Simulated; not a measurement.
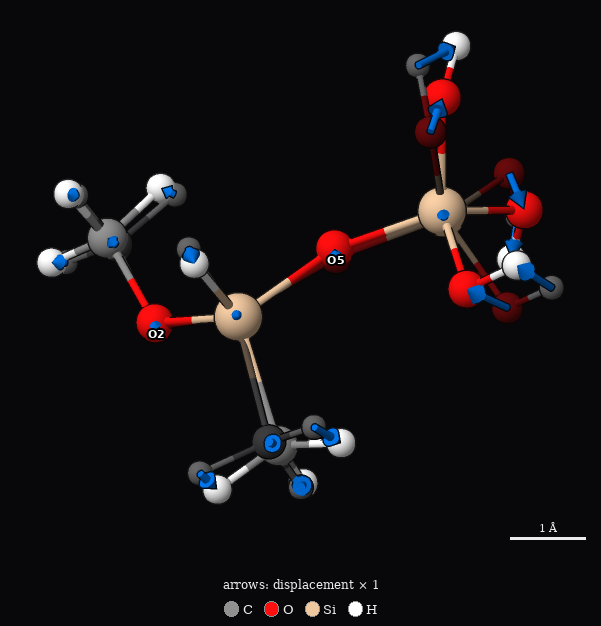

A relaxation of C$_{2}$H$_{10}$O$_{5}$Si$_{2}$ (coarse preliminary run). The starting structure is drawn faded, the final one solid; blue arrows show the displacements, at their true length. The two geometries are superimposed by the best rigid fit.

Style: ball-and-stick. Shown at a tilt.

The start comes from a force field.

These are results of RKS PBE-D4/def2-SVP, not measurements.

Input
```yaml
crystal:
  periodic: [false, false, false]
  atoms:
    - {symbol: C, position_ang: [-2.088800, -2.130700, -0.654200]}
    - {symbol: O, position_ang: [-0.741400, -2.205200, -0.468600]}
    - {symbol: Si, position_ang: [0.006600, -1.013400, 0.396100]}
    - {symbol: C, position_ang: [1.880300, -1.450600, 0.744600]}
    - {symbol: O, position_ang: [-0.128700, 0.422700, -0.393600]}
    - {symbol: Si, position_ang: [0.299900, 2.014900, -0.214600]}
    - {symbol: O, position_ang: [-0.397000, 2.681300, 1.097500]}
    - {symbol: O, position_ang: [-0.131100, 2.853700, -1.553100]}
    - {symbol: O, position_ang: [1.929800, 2.170000, -0.008000]}
    - {symbol: H, position_ang: [-2.674500, -2.083600, 0.311500]}
    - {symbol: H, position_ang: [-2.394600, -1.186600, -1.221200]}
    - {symbol: H, position_ang: [-2.453200, -2.947100, -1.223600]}
    - {symbol: H, position_ang: [-0.721000, -0.884200, 1.690200]}
    - {symbol: H, position_ang: [2.265400, -0.697400, 1.395200]}
    - {symbol: H, position_ang: [2.376000, -1.554800, -0.178000]}
    - {symbol: H, position_ang: [1.881500, -2.388900, 1.283600]}
    - {symbol: H, position_ang: [-1.331700, 2.969800, 0.935500]}
    - {symbol: H, position_ang: [0.186400, 2.507300, -2.358300]}
    - {symbol: H, position_ang: [2.194300, 2.918500, 0.475500]}
basis:
  gaussian: {orbitals: def2-SVP}
hamiltonian: {xc: pbe, dispersion: d4}
relax: {f_tol: 0.03, max_steps: 200}
```

> Describe the change and its energy.

Over 19 geometry steps the energy falls by 0.611 eV. The largest force component goes from 3.3 to 0.018 eV/Å. O9 moves most after the best rigid fit: 0.89 Å. By element the largest moves are O 0.89 Å, H 0.87 Å, C 0.37 Å, Si 0.15 Å. Some distances before and after: Si3–C4 1.955 → 1.862 Å, C4–H15 1.053 → 1.109 Å, C1–O2 1.362 → 1.414 Å, C1–H12 1.060 → 1.110 Å. Among the angles between lasting bonds that change: O8–Si6–O9 108.3° → 115.5°, H14–C4–H15 115.7° → 108.6°, O5–Si6–O9 111.0° → 105.1°. Among other motions, groups turn about O5–Si6 by about 35°, Si6–O8 by about 20°.

The run behind this (19 atoms in its input) took 23 s of wall time on one NVIDIA H100 GPU, with 6 threads (processor not recorded). The GPU was shared, so the time is rough. The program was a development build.
